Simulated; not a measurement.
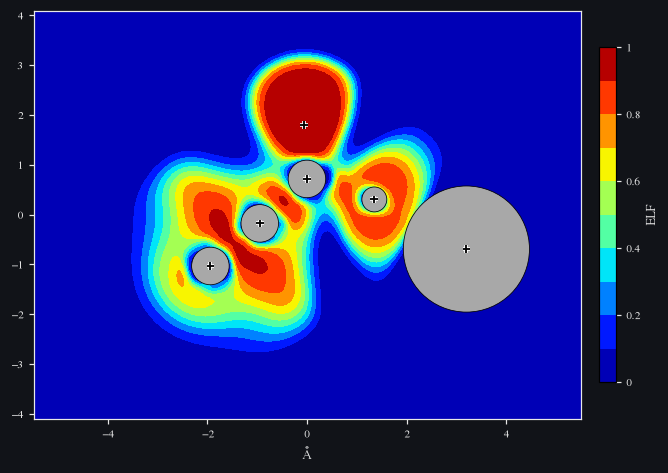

The electron localisation function on a plane through atoms (crosses mark nuclei in the plane; grey discs cover the cores).

These are results of an electronic-structure code, isolated molecule in a Gaussian basis; Kohn-Sham density functional theory, functional PBE0, not measurements.

Candidates:
A. C$_{3}$H$_{3}$FNa (charge +1)
B. CH$_{3}$BSi (charge +1, doublet)
C. AlBH$_{2}$Si

Which system is this?

Answer. Candidate A: C$_{3}$H$_{3}$FNa on the plane of atoms C3, F4 and Na5, which holds C, F, Na and H. C–C (1.30 Å): the ELF peaks at about 0.90 between the atoms: a multiple bond. C–F (1.41 Å): the ELF peaks at about 0.85 between the atoms: a shared but strongly polarised pair.

Run times: 3 timed runs behind this (inputs of 5 to 8 atoms) took 4.8 to 11 s of wall time each, on one thread of Arm Neoverse V1. The hosts were shared, so the times are rough. The program was a development build.
